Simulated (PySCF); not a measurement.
**Run report: C4H7Br, NMR shielding calculation**

- system: C4H7Br (bromocyclobutane), SMILES BrC1CCC1
- method: PBE0/pcJ-2 Br:dyall-v3z GIAO NMR shielding, X2C with spin-orbit coupling, screened-nuclear two-electron part, Gaussian nuclei, gas phase (PySCF 2.14.0)

The geometry comes from this level: PBE0-D3(BJ)/def2-SVP. It belongs to a series of runs on one base structure; here: triple-zeta basis. Figures and captions count atoms from 1; the log counts them from 0 in places.

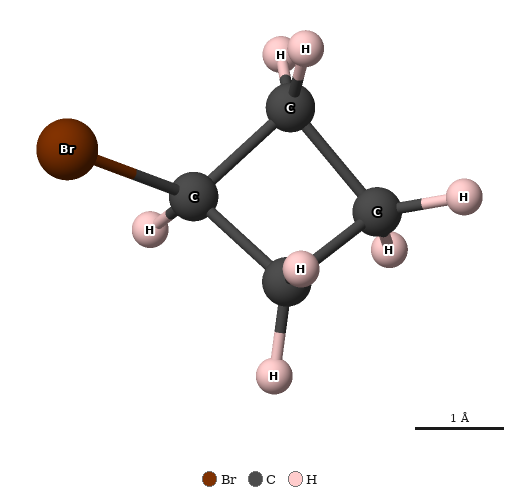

Figure 1. The structure as given in the input (ball-and-stick view, seen at a tilt).

### Input file
```
{"job": {"kind": "hnmr", "xc": "PBE0", "basis": {"default": "pcJ-2", "Br": "dyall-v3z"}, "rel": "so"}, "charge": 0, "multiplicity": 1}
Br     2.685261     0.162691    -0.688466
C      0.999324    -0.011650     0.255293
C     -0.070811     1.060993     0.044313
C     -1.114635    -0.071883     0.134294
C      0.004907    -1.076761    -0.210866
H      1.267363    -0.128738     1.313948
H     -0.111081     1.891212     0.763885
H     -0.014957     1.472066    -0.974513
H     -1.975777    -0.021288    -0.547329
H     -1.487424    -0.207600     1.160425
H      0.080286    -1.232281    -1.297364
H      0.028018    -2.052805     0.294490
```

The first line tells a small driver script what to run in PySCF; the rest is the geometry in Å.

Run as:
```bash
OMP_NUM_THREADS=2 python <driver script> task.json out
```

### What the program printed
```
spin-free SCF
coarse grid: 45360 points
cycle   1  E = -2762.5815582176  dE =  3.981e-01  |g| = 3.500e-01  |ddm| = 2.171e+00
cycle   2  E = -2762.5805065140  dE =  1.052e-03  |g| = 3.247e-01  |ddm| = 4.672e-01
cycle   3  E = -2762.6051348355  dE = -2.463e-02  |g| = 6.653e-02  |ddm| = 2.368e-01
cycle   4  E = -2762.6060190763  dE = -8.842e-04  |g| = 1.406e-02  |ddm| = 5.735e-02
cycle   5  E = -2762.6060701755  dE = -5.110e-05  |g| = 8.149e-03  |ddm| = 2.032e-02
cycle   6  E = -2762.6060761691  dE = -5.994e-06  |g| = 5.415e-04  |ddm| = 4.038e-03
final grid: 95512 points
cycle   7  E = -2762.6060421396  dE = -6.906e-07  |g| = 4.444e-03  |ddm| = 2.759e-03
cycle   8  E = -2762.6060420109  dE =  1.287e-07  |g| = 9.544e-04  |ddm| = 1.071e-03
cycle   9  E = -2762.6060417845  dE =  2.264e-07  |g| = 1.365e-03  |ddm| = 1.504e-03
cycle  10  E = -2762.6060422264  dE = -4.419e-07  |g| = 4.945e-05  |ddm| = 8.970e-04
cycle  11  E = -2762.6060422269  dE = -4.534e-10  |g| = 5.997e-06  |ddm| = 3.163e-05
converged SCF energy = -2762.6060422269
two-component SCF
cycle   1  E = -2762.5382944891  dE = -2.763e+03  |FDS-SDF| = 2.628e+01
cycle   2  E = -2762.6854529647  dE = -1.472e-01  |FDS-SDF| = 9.679e-02
cycle   3  E = -2762.6855830129  dE = -1.300e-04  |FDS-SDF| = 4.050e-03
cycle   4  E = -2762.6855918970  dE = -8.884e-06  |FDS-SDF| = 1.947e-03
cycle   5  E = -2762.6855930222  dE = -1.125e-06  |FDS-SDF| = 9.428e-04
cycle   6  E = -2762.6855935099  dE = -4.878e-07  |FDS-SDF| = 1.779e-04
cycle   7  E = -2762.6855935271  dE = -1.718e-08  |FDS-SDF| = 1.339e-04
cycle   8  E = -2762.6855935321  dE = -5.005e-09  |FDS-SDF| = 1.396e-05
converged, E = -2762.6855935321

Field gradients (au) and densities at the nuclei (bohr^-3)
atom        Vxx        Vyy        Vzz        centre      nuclear mean
  0 Br    -3.6185    -3.7874     7.4059      44134.091      43494.572
  1 C     -0.1888    -0.2333     0.4222        126.600        126.595
  2 C      0.0068     0.0767    -0.0835        126.515        126.510
  3 C      0.0274     0.0463    -0.0737        126.484        126.479
  4 C      0.0067     0.0769    -0.0836        126.515        126.510
  5 H     -0.1261    -0.1392     0.2653          0.481          0.481
  6 H     -0.1333    -0.1356     0.2689          0.479          0.479
  7 H     -0.1316    -0.1347     0.2663          0.477          0.477
  8 H     -0.1347    -0.1349     0.2696          0.479          0.479
  9 H     -0.1326    -0.1361     0.2687          0.480          0.480
 10 H     -0.1315    -0.1347     0.2662          0.477          0.477
 11 H     -0.1333    -0.1357     0.2689          0.479          0.479
without picture change
  0 Br                           7.6725                     78479.035

Core orbital energies (eV)
atom   shell        mean    spread
  0 Br 1s       -13364.322   0.000
  0 Br 2s        -1753.603   0.000
  0 Br 3s         -246.595   0.000
  0 Br 4s          -21.846   0.000
  0 Br 2p1/2     -1577.264   0.000
  0 Br 2p3/2     -1529.853   0.061
  0 Br 3p1/2      -184.890   0.000
  0 Br 3p3/2      -177.940   0.188
  0 Br 3d3/2       -70.961   0.215
  0 Br 3d5/2       -69.872   0.286

Shielding tensors (ppm)
atom      isotropic    diamagn.    paramagn.     s11        s22        s33       span
  0 Br     2435.58     2982.74     -547.15    2012.81    2060.10    3233.84    1221.03
  1 C       141.70      242.72     -101.03     109.28     149.04     166.78      57.50
  2 C       146.23      245.38      -99.15     130.55     131.74     176.40      45.86
  3 C       164.30      244.56      -80.26     153.94     163.69     175.27      21.33
  4 C       146.24      245.45      -99.21     130.55     131.83     176.34      45.79
  5 H        26.76       29.20       -2.44      21.01      26.63      32.65      11.64
  6 H        28.80       29.34       -0.54      25.30      26.32      34.77       9.47
  7 H        28.83       30.27       -1.45      25.31      29.07      32.09       6.78
  8 H        29.33       29.31        0.03      25.38      26.10      36.51      11.12
  9 H        29.48       30.27       -0.79      26.45      26.64      35.34       8.89
 10 H        28.82       30.25       -1.43      25.31      29.06      32.10       6.78
 11 H        28.80       29.31       -0.52      25.30      26.32      34.77       9.48
```

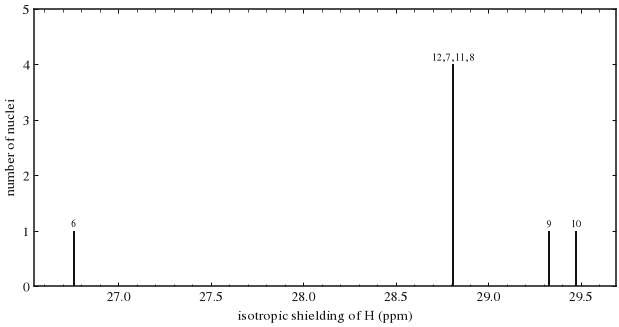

Figure 2. Isotropic shieldings of the hydrogen nuclei in this fixed geometry, labelled by atom number; shielding grows to the right, so chemical shift grows to the left. The least shielded is H6 (26.8 ppm), the most shielded H10 (29.5 ppm).

### Key numbers

```tsv
quantity	value
outcome	converged
total energy	−2762.685594 hartree
HOMO	−7.55 eV
LUMO	0.07 eV
dipole moment	2.31 D
isotropic shielding, Br	2435.6 ppm
isotropic shielding, C	141.7 to 164.3 ppm
isotropic shielding, H	26.8 to 29.5 ppm
hardware	2 CPU threads, shared host
wall time	8.5 min (CPU time 8.8 min)
peak memory	2.9 GiB
```

Hardware: 2 threads of Arm Neoverse V1. The machine was shared with other jobs.
